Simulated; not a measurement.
## Run report: TaH$_{4}$ClO$_{3}$F$_{2}$, geometry relaxation (part 2 of 2)

Continued. System: TaH$_{4}$ClO$_{3}$F$_{2}$. Method: RKS PBE0-D4/def2-SVP. The input holds or restrains some coordinates. It belongs to a series of runs on one base structure; here: pulled along the bonds that form and break, towards end A.

Geometry of the input (Å):
```
Ta 0.0000  0.0000  0.0000
F  2.2800  0.0000  0.0000
F  0.0000  0.0000  1.9300
O  0.0000  0.0000  -2.0200
H  -0.6343  -0.7100  -2.3571
Cl -1.2350  2.1390  0.0000
O  -1.0100  -1.7493  0.0000
H  -1.6563  -1.7655  0.7760
O  0.7315  1.9594  -1.0040
H  1.5389  1.7630  -1.5782
H  1.9139  1.1594  -0.5940
```

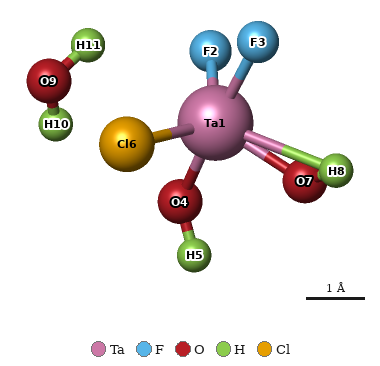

**Figure 1.** The geometry at step 7 of the log (ball-and-stick view, seen at a tilt; atoms are numbered from 1 in the order of the input).

### Trajectory as extended XYZ, continued
```
11
Properties=species:S:1:pos:R:3:forces:R:3 step=3 energy=-25690.46305
Ta    0.0433   -0.2162    0.0706    1.9775   5.3051  -3.4944
F     2.0951   -0.2163    0.1021   -3.0724  -0.2532  -0.1112
F     0.0007   -0.0093    1.9338   -0.0738  -0.2658   0.2369
O    -0.0169   -0.0497   -1.9538   -0.3260  -1.5262   2.2748
H    -0.6231   -0.7009   -2.3592    0.3395   0.4418  -0.0601
Cl   -1.2517    2.0581    0.0329   -0.2914  -2.8062   0.9641
O    -1.0163   -1.7332    0.0192   -0.5786  -0.3489   0.6985
H    -1.6476   -1.7746    0.7642    0.0455  -0.4340  -0.2762
O     1.0207    2.1708   -1.0540    3.7633  -2.8665   2.0044
H     1.5780    1.7811   -1.7111   -0.2828   0.8425  -4.7312
H     1.7464    1.4860   -0.6920   -1.5008   1.9114   2.4944
11
Properties=species:S:1:pos:R:3:forces:R:3 step=4 energy=-25691.85706
Ta    0.0370   -0.2456    0.0725    0.9405   4.9389  -2.4364
F     1.9886   -0.2961    0.1203   -1.7482  -0.1911  -0.1142
F    -0.0042   -0.0163    1.9388   -0.0822  -0.3058   0.2660
O    -0.0143   -0.0820   -1.9040   -0.1081  -1.1577   1.5534
H    -0.6192   -0.6927   -2.3600    0.2211   0.3895  -0.1039
Cl   -1.2498    1.9722    0.0558    0.2152  -2.5520   0.6044
O    -1.0263   -1.7501    0.0355   -0.4763  -0.6955   0.3573
H    -1.6575   -1.7919    0.7671   -0.2633  -0.4512   0.0916
O     1.1691    2.2917   -1.0897    2.4695  -2.4329  -0.1688
H     1.5646    1.7934   -1.8277   -1.1143   1.2317  -2.2133
H     1.7407    1.6133   -0.6560   -0.0541   1.2259   2.1640
11
Properties=species:S:1:pos:R:3:forces:R:3 step=5 energy=-25693.03089
Ta   -0.0210   -0.1932    0.0660    0.8796   2.2837  -0.9695
F     1.8931   -0.3106    0.1110   -0.9211   0.0698  -0.0566
F    -0.0148   -0.0321    1.9503   -0.0444  -0.3364   0.3361
O    -0.0084   -0.1254   -1.8618   -0.2465  -0.8430   0.3048
H    -0.6199   -0.6813   -2.3705    0.2586   0.3382  -0.1571
Cl   -1.2421    1.8230    0.0902   -0.1786  -0.9422   0.2602
O    -1.0376   -1.7574    0.0573   -0.3136  -0.1486   0.2287
H    -1.6760   -1.8247    0.7784   -0.1832  -0.4000   0.1354
O     1.3335    2.3907   -1.1442    1.6443  -3.0465  -0.5486
H     1.5340    1.8084   -1.9295   -0.8499   1.4875  -0.0220
H     1.7878    1.6987   -0.5944   -0.0451   1.5375   0.4885
11
Properties=species:S:1:pos:R:3:forces:R:3 step=6 energy=-25693.54041
Ta   -0.0735   -0.1486    0.0673    0.9493   0.8021  -0.4440
F     1.8279   -0.2546    0.1032   -0.5076   0.1216   0.0275
F    -0.0317   -0.0896    1.9722   -0.0497  -0.2790  -0.0347
O    -0.0107   -0.1845   -1.8529   -0.3949  -0.5605   0.1674
H    -0.6248   -0.6770   -2.4179    0.2848   0.2612  -0.0791
Cl   -1.3531    1.7528    0.1347   -0.3584  -0.0178   0.0570
O    -1.0746   -1.7396    0.0783   -0.3209   0.0980   0.2889
H    -1.6785   -1.8846    0.8229    0.0992  -0.2335  -0.0542
O     1.4662    2.4013   -1.1700    0.6933  -2.2294  -0.6505
H     1.5170    1.8395   -1.9960   -0.3434   1.1236   0.9603
H     1.9645    1.7808   -0.5890   -0.0517   0.9138  -0.2386
11
Properties=species:S:1:pos:R:3:forces:R:3 step=7 energy=-25693.74304
Ta   -0.0999   -0.1183    0.0665    0.8049   0.6000  -0.1791
F     1.8069   -0.1787    0.1283   -0.5398   0.0346   0.0132
F    -0.0659   -0.1564    1.9755   -0.0524  -0.1845  -0.1612
O    -0.0195   -0.2277   -1.8452   -0.4279  -0.3590   0.1574
H    -0.6273   -0.6785   -2.4485    0.2795   0.1766  -0.0180
Cl   -1.4753    1.7212    0.1664   -0.1213  -0.0496  -0.0369
O    -1.1206   -1.7060    0.0847   -0.3448   0.0552   0.4378
H    -1.6573   -1.9283    0.8696    0.3654  -0.0082  -0.3468
O     1.5263    2.3785   -1.1593    0.7458  -1.8103  -0.2068
H     1.5149    1.9034   -2.0272   -0.1493   0.6458   0.8762
H     2.1464    1.7869   -0.6581   -0.5601   0.8993  -0.5359
11
Properties=species:S:1:pos:R:3:forces:R:3 step=8 energy=-25693.78694
Ta   -0.1258   -0.0701    0.0451    0.6315   0.7154   0.0033
F     1.7816   -0.1095    0.1186   -0.5456  -0.1093   0.0453
F    -0.1044   -0.1957    1.9479   -0.0230  -0.0862  -0.1369
O    -0.0602   -0.2385   -1.8579   -0.3385  -0.1604   0.1344
H    -0.6284   -0.7010   -2.4882    0.2464   0.1354   0.0102
Cl   -1.5783    1.7306    0.1496    0.1593  -0.1785  -0.0635
O    -1.1582   -1.6461    0.0706   -0.6108  -0.5551   1.1674
H    -1.5516   -1.9761    0.9246    0.6464   0.4691  -1.1823
O     1.6273    2.3634   -1.1186    0.1950  -1.9081  -0.7382
H     1.3927    1.8336   -1.9405    0.5147   0.9563   1.4112
H     2.3340    1.8054   -0.6985   -0.8754   0.7213  -0.6509
11
Properties=species:S:1:pos:R:3:forces:R:3 step=9 energy=-25693.89979
Ta   -0.1751   -0.0288    0.1108    0.6945  -0.1442  -1.0289
F     1.7327   -0.0992    0.1856   -0.4817  -0.0191   0.1253
F    -0.1673   -0.2676    1.9915   -0.0056   0.0992   0.0808
O    -0.1302   -0.2383   -1.7807   -0.2118   0.1101   0.0221
H    -0.4758   -0.6304   -2.5959    0.2054   0.1137   0.4845
Cl   -1.6160    1.7634    0.1843    0.0218   0.0632   0.0740
O    -1.1819   -1.6298    0.1044   -0.0323  -0.0365  -0.0645
H    -1.4478   -2.0199    0.9445    0.0028  -0.0072   0.1706
O     1.6275    2.3047   -1.1474    0.4361  -0.8360   0.3754
H     1.4502    1.9602   -2.0326   -0.0277   0.0485   0.0576
H     2.3123    1.6817   -0.8116   -0.6015   0.6083  -0.2969
11
Properties=species:S:1:pos:R:3:forces:R:3 step=10 energy=-25693.89613 accepted=F
Ta   -0.1743   -0.0749    0.0388    0.4529   0.8596   0.4152
F     1.7353   -0.1693    0.1336   -0.5848  -0.1566  -0.1164
F    -0.1507   -0.1784    1.9431    0.0195  -0.1497  -0.1420
O    -0.2204   -0.1935   -1.8405    0.1459  -0.4655  -0.2255
H    -0.3715   -0.7675   -2.5985   -0.0075   0.2022   0.0208
Cl   -1.5355    1.7855    0.1589    0.0267  -0.0768  -0.0048
O    -1.2054   -1.6601    0.1187    0.1126   0.0333  -0.0287
H    -1.4434   -1.9746    1.0010   -0.0022  -0.0544   0.0297
O     1.6549    2.3293   -1.0471    0.2873  -0.8939   0.2416
H     1.3295    2.0722   -1.9194    0.0641   0.0593  -0.0010
H     2.3101    1.6273   -0.8360   -0.5146   0.6427  -0.1890
11
Properties=species:S:1:pos:R:3:forces:R:3 step=11 energy=-25693.92882
Ta   -0.1822   -0.0496    0.0738    0.7495   0.2911  -0.0595
F     1.7266   -0.1209    0.1811   -0.5574  -0.0877  -0.0327
F    -0.1670   -0.2327    1.9656   -0.0338  -0.0150   0.0026
O    -0.1603   -0.2304   -1.8015   -0.0421  -0.0334  -0.1095
H    -0.4267   -0.6908   -2.6013    0.0549   0.0323   0.0598
Cl   -1.5641    1.7903    0.1808   -0.0112  -0.0147   0.0089
O    -1.1932   -1.6509    0.1083   -0.0099  -0.0039   0.0179
H    -1.4431   -2.0070    0.9715    0.0286   0.0142   0.0216
O     1.6399    2.3152   -1.1028    0.3384  -0.8364   0.2855
H     1.3876    2.0242   -1.9887    0.0350   0.0458   0.0373
H     2.3112    1.6487   -0.8341   -0.5518   0.6076  -0.2320
```

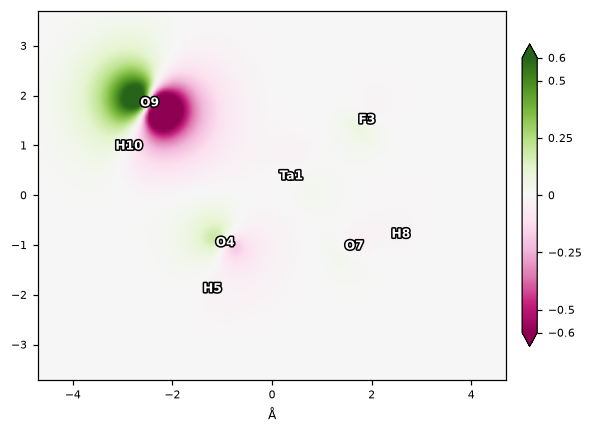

**Figure 2.** The HOMO on the plane of atoms Ta1, H8 and O7 (values in Å⁻³ᐟ²; the overall sign is arbitrary). Its energy is −8.91 eV.

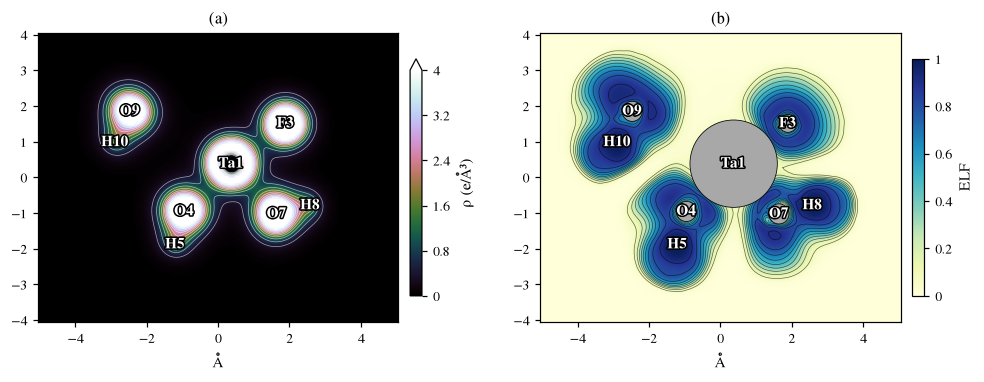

**Figure 3.** (a) electron density; (b) electron localisation function on the plane of atoms Ta1, H8 and O7. Grey discs, where drawn, cover atomic cores. Ta1···O9 (3.21 Å): ρ is about 0.06 e/Å³ halfway; the ELF is only about 0 between them. Ta–F (1.90 Å): ρ is about 0.96 e/Å³ halfway; the ELF peaks at about 0.85 in the valence shell of F, 0.5 Å from its nucleus, and drops to about 0.20 between the two atoms. O–H (0.96 Å): ρ at the midpoint is about 3.7 e/Å³, with its minimum of 2.3 e/Å³ about 0.8 Å from O; the ELF climbs to about 1 towards the hydrogen, as it does in any bond to H; a covalent bond by its length. Ta–H (2.50 Å): ρ at the midpoint is about 0.87 e/Å³; the ELF climbs to about 0.95 towards the hydrogen.

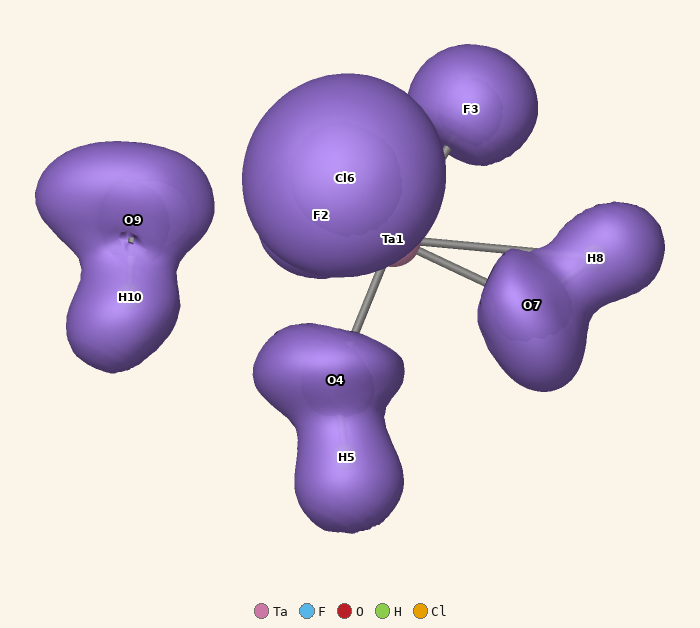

**Figure 4.** Isosurface of the ELF at 0.75 (purple), seen at a tilt. Only the valence region is drawn (cores and ρ < 0.01 e/Å³ removed). Along the contacts the grid gives the following. Ta1···O9 (3.21 Å): the ELF is only about 0 between them. Ta–O (1.88 Å): the ELF peaks at about 0.80 in the valence shell of O, 0.5 Å from its nucleus, and drops to about 0.20 between the two atoms.

Run time: the PBE0-D4/def2-SVP relaxation behind this (11 atoms in its input) took 35 s on 4 threads of Arm Neoverse V2, with a peak memory of 0.43 GiB. Launch command: `dft run input.yaml --threads 4 --pin off --max-ram 5120MiB --backend cpu --events-out ev --progress --plain --runs-dir out`. The host was shared with other jobs. The program was a development build.
